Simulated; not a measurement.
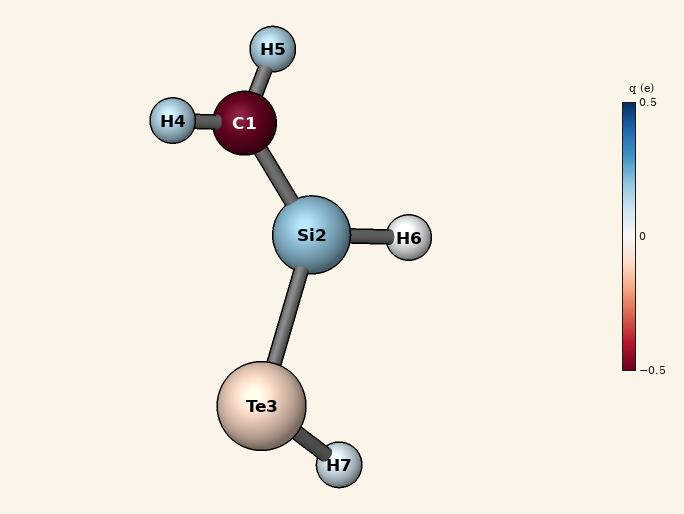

Atoms are coloured by their Mulliken charges. The geometry was computed by an optimisation with PBE0-D4/def2-TZVP. No frequency run is at hand to confirm it as a minimum. Level of theory: RKS PBE0-D4/def2-TZVP, core potentials on Te.

**Which atom carries the highest charge (most positive or least negative)?**

Si2 (0.20 e).

**And the lowest?**

C1 (−0.50 e).

List the Mulliken charges.

| atom | value (e) |
| --- | --- |
| C1 | −0.50 |
| Si2 | 0.20 |
| Te3 | −0.10 |
| H4 | 0.15 |
| H5 | 0.15 |
| H6 | 0.01 |
| H7 | 0.08 |

Mulliken values depend strongly on the basis set and can even reverse the polarity of a bond.

The PBE0-D4/def2-TZVP run behind this (7 atoms in its input) took 23 s of wall time on 2 threads of Intel Xeon Platinum 8581C. The host was shared, so the time is rough. The program was a development build.
